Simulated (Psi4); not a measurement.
**GeH4O: single-point calculation**

- system: GeH4O (Ge(OH)H3), SMILES [H][Ge]([H])([H])[OH]
- method: MP2.5/aug-cc-pVDZ, RHF (Psi4 1.11)

The geometry comes from this level: GFN2-xTB.

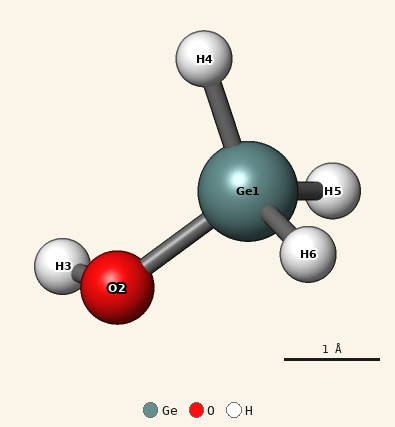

The structure (ball-and-stick view, seen at a tilt; atoms are numbered from 1 in the order of the input). Sticks mark near contacts. Bond lengths as drawn: Ge–H 1.49 to 1.50 Å, Ge–O 1.73 Å and H–O 0.95 Å.

**The input (input.inp)**
```
memory 1.6 GB

molecule m {
  0 1
  Ge
  O 1 1.734303
  H 2 0.95431 1 118.40994
  H 1 1.501683 2 109.48985 3 60.70233
  H 1 1.500123 4 110.13208 2 120.35373
  H 1 1.486336 5 112.50452 4 -126.61093
}

set reference rhf
set scf_type pk
set mp_type df

result, w = energy('mp2.5/aug-cc-pVDZ', return_wfn=True)
```

Launched with:
```bash
psi4 -i input.inp -o input.out -n 1
```

**Output**
```
Psi4 1.11 release

   => Loading Basis Set <=

    Name: AUG-CC-PVDZ
    Role: ORBITAL
    Keyword: BASIS

         ---------------------------------------------------------
                                   SCF
                              RHF Reference
                        1 Threads,   1525 MiB Core
         ---------------------------------------------------------

  ==> Geometry <==

    Molecular point group: c1
    Full point group: C1

    Geometry (in Angstrom), charge = 0, multiplicity = 1:

       Center              X                  Y                   Z               Mass
    ------------   -----------------  -----------------  -----------------  -----------------
         GE          -0.000027059784     0.008426526784    -0.304625343048    73.921177761000
         O           -0.000027059784     0.008426526784     1.429677656952    15.994914619570
         H           -0.000027059784    -0.830952146209     1.883716222961     1.007825032230
         H           -1.234589179771    -0.684311410048    -0.805646655225     1.007825032230
         H            1.226294968243    -0.697121860184    -0.803328433426     1.007825032230
         H            0.010735489989     1.460587895537    -0.621336933489     1.007825032230

  Running in c1 symmetry.

  Rotational constants: A =      2.47173  B =      0.35179  C =      0.34660 [cm^-1]
  Rotational constants: A =  74100.69861  B =  10546.28624  C =  10390.89616 [MHz]
  Nuclear repulsion =  129.770604272585217

  Charge       = 0
  Multiplicity = 1
  Electrons    = 44
  Nalpha       = 22
  Nbeta        = 22

  ==> Algorithm <==

  SCF Algorithm Type is PK.
  DIIS enabled.
  MOM disabled.
  Fractional occupation disabled.
  Guess Type is SAD.
  Energy threshold   = 1.00e-08
  Density threshold  = 1.00e-08
  Integral threshold = 1.00e-12

  ==> Primary Basis <==

  Basis Set: AUG-CC-PVDZ
    Blend: AUG-CC-PVDZ
    Number of shells: 43
    Number of basis functions: 95
    Number of Cartesian functions: 100
    Spherical Harmonics?: true
    Max angular momentum: 2

  ==> Integral Setup <==

  Using in-core PK algorithm.
   Calculation information:
      Number of atoms:                   6
      Number of AO shells:              43
      Number of primitives:            146
      Number of atomic orbitals:       100
      Number of basis functions:        95

      Integral cutoff                 1.00e-12
      Number of threads:                 1

  Performing in-core PK
  Using 20798160 doubles for integral storage.
  We computed 447931 shell quartets total.
  Whereas there are 447931 unique shell quartets.

  ==> DiskJK: Disk-Based J/K Matrices <==

    J tasked:                  Yes
    K tasked:                  Yes
    wK tasked:                  No
    Memory [MiB]:             1144
    Schwarz Cutoff:          1E-12

  Minimum eigenvalue in the overlap matrix is 4.8401483042E-04.
  Reciprocal condition number of the overlap matrix is 5.8558988884E-05.
    Using symmetric orthogonalization.

  ==> Pre-Iterations <==

  SCF Guess: Superposition of Atomic Densities via on-the-fly atomic UHF (no occupation information).

   -------------------------
    Irrep   Nso     Nmo
   -------------------------
     A         95      95
   -------------------------
    Total      95      95
   -------------------------

  ==> Iterations <==

                        Total Energy        Delta E     RMS |[F,P]|

   @RHF iter SAD: -2148.22478186898798   -2.14822e+03   0.00000e+00
   @RHF iter   1: -2151.88768790106633   -3.66291e+00   1.27339e-02 DIIS/ADIIS
   @RHF iter   2: -2152.47651867908962   -5.88831e-01   4.76644e-03 DIIS/ADIIS
   @RHF iter   3: -2152.54204391532903   -6.55252e-02   6.34103e-04 DIIS/ADIIS
   @RHF iter   4: -2152.54418414448537   -2.14023e-03   3.14046e-04 DIIS/ADIIS
   @RHF iter   5: -2152.54465607570592   -4.71931e-04   5.72372e-05 DIIS
   @RHF iter   6: -2152.54469404572001   -3.79700e-05   1.36419e-05 DIIS
   @RHF iter   7: -2152.54469677320276   -2.72748e-06   2.79582e-06 DIIS
   @RHF iter   8: -2152.54469687973415   -1.06531e-07   5.85812e-07 DIIS
   @RHF iter   9: -2152.54469688456356   -4.82942e-09   1.06524e-07 DIIS
   @RHF iter  10: -2152.54469688472500   -1.61435e-10   1.75400e-08 DIIS
   @RHF iter  11: -2152.54469688471681    8.18545e-12   4.04549e-09 DIIS
  Energy and wave function converged.

  ==> Post-Iterations <==

    Orbital Energies [Eh]
    ---------------------

    Doubly Occupied:

       1A   -405.292637     2A    -52.194505     3A    -46.283430
       4A    -46.283261     5A    -46.283223     6A    -20.555728
       7A     -7.217752     8A     -5.194036     9A     -5.192518
      10A     -5.192302    11A     -1.669182    12A     -1.661915
      13A     -1.661380    14A     -1.656766    15A     -1.656755
      16A     -1.319488    17A     -0.764248    18A     -0.640652
      19A     -0.538480    20A     -0.529882    21A     -0.470477
      22A     -0.448836

    Virtual:

      23A      0.034373    24A      0.045708    25A      0.056580
      26A      0.059828    27A      0.075311    28A      0.092944
      29A      0.094668    30A      0.151467    31A      0.160713
      32A      0.187046    33A      0.187214    34A      0.212305
      35A      0.226710    36A      0.242033    37A      0.255665
      38A      0.270426    39A      0.273444    40A      0.328084
      41A      0.353499    42A      0.356262    43A      0.370707
      44A      0.374303    45A      0.397459    46A      0.431747
      47A      0.470293    48A      0.486533    49A      0.498992
      50A      0.513788    51A      0.527311    52A      0.529379
      53A      0.550624    54A      0.587111    55A      0.611190
      56A      0.674515    57A      0.693463    58A      0.711206
      59A      0.715255    60A      0.821680    61A      0.842047
      62A      0.842875    63A      1.005762    64A      1.008124
      65A      1.013921    66A      1.059322    67A      1.120760
      68A      1.185199    69A      1.208999    70A      1.249638
      71A      1.309487    72A      1.383803    73A      1.387104
      74A      1.543291    75A      1.559538    76A      1.712045
      77A      1.780783    78A      1.929454    79A      1.962355
      80A      1.969355    81A      2.070912    82A      2.106547
      83A      2.126686    84A      2.137678    85A      2.247846
      86A      2.349586    87A      2.399641    88A      2.473361
      89A      2.684424    90A      2.975722    91A      3.688444
      92A      3.707227    93A      3.745843    94A      3.781010
      95A      4.261645

    Final Occupation by Irrep:
              A
    DOCC [    22 ]
    NA   [    22 ]
    NB   [    22 ]

  @RHF Final Energy: -2152.54469688471681

   => Energetics <=

    Nuclear Repulsion Energy =            129.7706042725852171
    One-Electron Energy =               -3259.2156941859298058
    Two-Electron Energy =                 976.9003930286276045
    Total Energy =                      -2152.5446968847168137

Computation Completed

Properties will be evaluated at   0.000000,   0.000000,   0.000000 [a0]

Properties computed using the SCF density matrix

 Multipole Moments:

 ------------------------------------------------------------------------------------
     Multipole            Electronic (a.u.)      Nuclear  (a.u.)        Total (a.u.)
 ------------------------------------------------------------------------------------

 L = 1.  Multiply by 2.5417464519 to convert [e a0] to [Debye]
 Dipole X            :         -0.0033070            0.0025168           -0.0007902
 Dipole Y            :          0.2604101           -0.7837383           -0.5233282
 Dipole Z            :         -2.8345749            2.5375516           -0.2970233
 Magnitude           :                                                    0.6017440

 ------------------------------------------------------------------------------------

	total time  =          7 seconds =       0.12 minutes
  Constructing Basis Sets for DFOCC...

   => Loading Basis Set <=

    Name: (AUG-CC-PVDZ AUX)
    Role: JKFIT
    Keyword: DF_BASIS_SCF

   => Loading Basis Set <=

    Name: (AUG-CC-PVDZ AUX)
    Role: RIFIT
    Keyword: DF_BASIS_CC

  Module DFOCC Options:
  ----------------------------------------------------------------------------
  ACTIVE                        => (empty)
  BASIS_RELATIVISTIC            => (empty)
  BENCH                         => (empty)
  CC_DIIS_MAX_VECS              => (empty)
  CC_DIIS_MIN_VECS              => (empty)
  CC_LAMBDA                     => (empty)
  CC_MAXITER                    => (empty)
  CC_TYPE                       => (empty)
  CHOLESKY                      => FALSE           !
  CHOLESKY_TOLERANCE            => (empty)
  CI_TYPE                       => (empty)
  COMPUT_S2                     => (empty)
  CUBEPROP_BASIS_FUNCTIONS      => (empty)
  CUBEPROP_FILEPATH             => (empty)
  CUBEPROP_ISOCONTOUR_THRESHOLD => (empty)
  CUBEPROP_ORBITALS             => (empty)
  CUBEPROP_TASKS                => (empty)
  CUBIC_BASIS_TOLERANCE         => (empty)
  CUBIC_BLOCK_MAX_POINTS        => (empty)
  CUBIC_GRID_OVERAGE            => (empty)
  CUBIC_GRID_SPACING            => (empty)
  CUTOFF                        => (empty)
  DDX                           => (empty)
  DEBUG                         => (empty)
  DERTYPE                       => (empty)
  DF_BASIS_CC                   => (empty)
  DIE_IF_NOT_CONVERGED          => (empty)
  DKH_ORDER                     => (empty)
  DOCC                          => (empty)
  DO_DIIS                       => (empty)
  DO_LEVEL_SHIFT                => (empty)
  DO_SCS                        => FALSE           !
  DO_SOS                        => FALSE           !
  E3_SCALE                      => (empty)
  EKT_IP                        => (empty)
  EXTERNAL_POTENTIAL_SYMMETRY   => (empty)
  E_CONVERGENCE                 => 1e-06           !
  FREEZE_CORE                   => (empty)
  FREEZE_CORE_POLICY            => (empty)
  FROZEN_DOCC                   => (empty)
  FROZEN_UOCC                   => (empty)
  HESS_TYPE                     => (empty)
  INTEGRAL_CUTOFF               => (empty)
  INTEGRAL_PACKAGE              => (empty)
  LEVEL_SHIFT                   => (empty)
  LINEQ_SOLVER                  => (empty)
  LITERAL_CFOUR                 => (empty)
  LS_THC_BASIS_TOLERANCE        => (empty)
  LS_THC_DF                     => (empty)
  LS_THC_PRUNING_SCHEME         => (empty)
  LS_THC_RADIAL_POINTS          => (empty)
  LS_THC_SPHERICAL_POINTS       => (empty)
  LS_THC_S_EPSILON              => (empty)
  LS_THC_WEIGHTS_TOLERANCE      => (empty)
  MAT_NUM_COLUMN_PRINT          => (empty)
  MAX_MOGRAD_CONVERGENCE        => (empty)
  MAX_RADIAL_MOMENT             => (empty)
  MBIS_D_CONVERGENCE            => (empty)
  MBIS_MAXITER                  => (empty)
  MBIS_PRUNING_SCHEME           => (empty)
  MBIS_RADIAL_POINTS            => (empty)
  MBIS_SPHERICAL_POINTS         => (empty)
  MOLDEN_WITH_VIRTUAL           => (empty)
  MOLDEN_WRITE                  => (empty)
  MO_DIIS_NUM_VECS              => (empty)
  MO_MAXITER                    => (empty)
  MO_STEP_MAX                   => (empty)
  MP2_AMP_TYPE                  => (empty)
  MP2_OS_SCALE                  => (empty)
  MP2_SOS_SCALE                 => (empty)
  MP2_SOS_SCALE2                => (empty)
  MP2_SS_SCALE                  => (empty)
  MP2_TYPE                      => (empty)
  MP_TYPE                       => DF              !
  NAT_ORBS                      => FALSE           !
  NUM_FROZEN_DOCC               => (empty)
  NUM_FROZEN_UOCC               => (empty)
  NUM_GPUS                      => (empty)
  OCC_ORBS_PRINT                => (empty)
  OEPROP                        => (empty)
  OO_SCALE                      => (empty)
  OPT_METHOD                    => (empty)
  ORBITAL_OPTIMIZER_PACKAGE     => (empty)
  ORB_OPT                       => FALSE           !
  ORB_RESP_SOLVER               => (empty)
  ORTH_TYPE                     => (empty)
  PARENT_SYMMETRY               => (empty)
  PCG_BETA_TYPE                 => (empty)
  PCG_CONVERGENCE               => (empty)
  PCG_MAXITER                   => (empty)
  PCM                           => (empty)
  PE                            => (empty)
  PPL_TYPE                      => (empty)
  PRINT                         => (empty)
  PRINT_NOONS                   => (empty)
  PROPERTIES                    => (empty)
  PROPERTIES_ORIGIN             => (empty)
  PUREAM                        => (empty)
  QCHF                          => (empty)
  QC_MODULE                     => (empty)
  RAS1                          => (empty)
  RAS2                          => (empty)
  RAS3                          => (empty)
  RAS4                          => (empty)
  READ_SCF_3INDEX               => (empty)
  REGULARIZATION                => (empty)
  REG_PARAM                     => (empty)
  RELATIVISTIC                  => (empty)
  REMP_A                        => (empty)
  RESTRICTED_DOCC               => (empty)
  RESTRICTED_UOCC               => (empty)
  RMS_MOGRAD_CONVERGENCE        => (empty)
  R_CONVERGENCE                 => (empty)
  SCF_TYPE                      => PK              !
  SCREENING                     => (empty)
  SCS_TYPE                      => (empty)
  SOCC                          => (empty)
  SOS_TYPE                      => (empty)
  TRIPLES_IABC_TYPE             => (empty)
  WFN                           => (empty)
  WFN_TYPE                      => DF-OMP2.5       !
  WRITER_FILE_LABEL             => (empty)
  ZORA_BASIS_TOLERANCE          => (empty)
  ZORA_NR_DEBUG                 => (empty)
  ZORA_PRUNING_SCHEME           => (empty)
  ZORA_RADIAL_POINTS            => (empty)
  ZORA_SPHERICAL_POINTS         => (empty)

	For this residual convergence, default PCG convergence is:     1.00e-07
	For this energy convergence, default residual convergence is:     3.16e-07

 ==============================================================================
 ==============================================================================
 ==============================================================================

                    DF-MP2.5

 ==============================================================================
 ==============================================================================
 ==============================================================================

	MO spaces...

	 FC   OCC   VIR   FV
	----------------------
	  0   22    73    0

	Number of basis functions in the DF-CC basis: 294

	Total memory requirement for DF+CC int:     95.35 MB

	Computing DF-MP2 energy ...
	=======================================================================
	Nuclear Repulsion Energy (a.u.)    :   129.77060427258522
	DF-HF Energy (a.u.)                : -2152.54469688471681
	REF Energy (a.u.)                  : -2152.54469688471681
	DF-MP2 Correlation Energy (a.u.)   :    -0.35774954812888
	DF-MP2 Total Energy (a.u.)         : -2152.90244643284586
	=======================================================================

	=======================================================================
	================ MP2.5 FINAL RESULTS ==================================
	=======================================================================
	Nuclear Repulsion Energy (a.u.)    :   129.77060427258522
	SCF Energy (a.u.)                  : -2152.54469688471681
	REF Energy (a.u.)                  : -2152.54469688471681
	DF-MP3 Correlation Energy (a.u.)   :    -0.37333482105396
	DF-MP3 Total Energy (a.u.)         : -2152.91803170577077
	DF-MP2.5 Correlation Energy (a.u.) :    -0.36554218459152
	DF-MP2.5 Total Energy (a.u.)       : -2152.91023906930832
	=======================================================================

	total time  =          2 seconds =       0.03 minutes

    Psi4 run time: 0:00:09.54
```

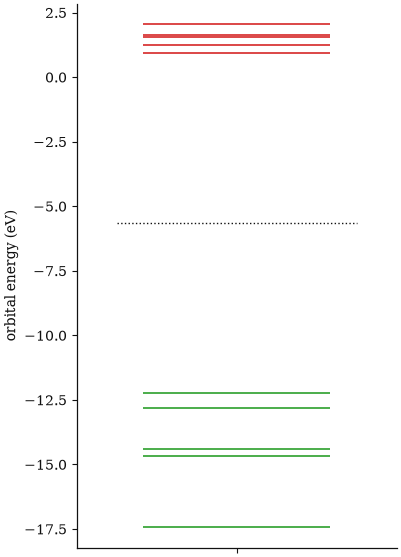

Orbital energies near the frontier (SCF reference); the dotted line parts filled from empty levels, and levels within 0.02 eV of each other stand side by side. Highest filled −12.21 eV, lowest empty 0.94 eV, 13.15 eV apart.

**Summary**

```tsv
quantity	value
outcome	converged
total energy	−2152.910239 hartree
SCF energy	−2152.544697 hartree
MP2 energy	−2152.902446 hartree
correlation energy	−0.365542 hartree
basis functions	95
HOMO of the SCF reference	−12.21 eV
LUMO of the SCF reference	0.94 eV
hardware	1 thread of AMD EPYC (Zen 3), 192 GiB of memory available, shared host
wall time	11 s
peak memory	0.53 GiB
```
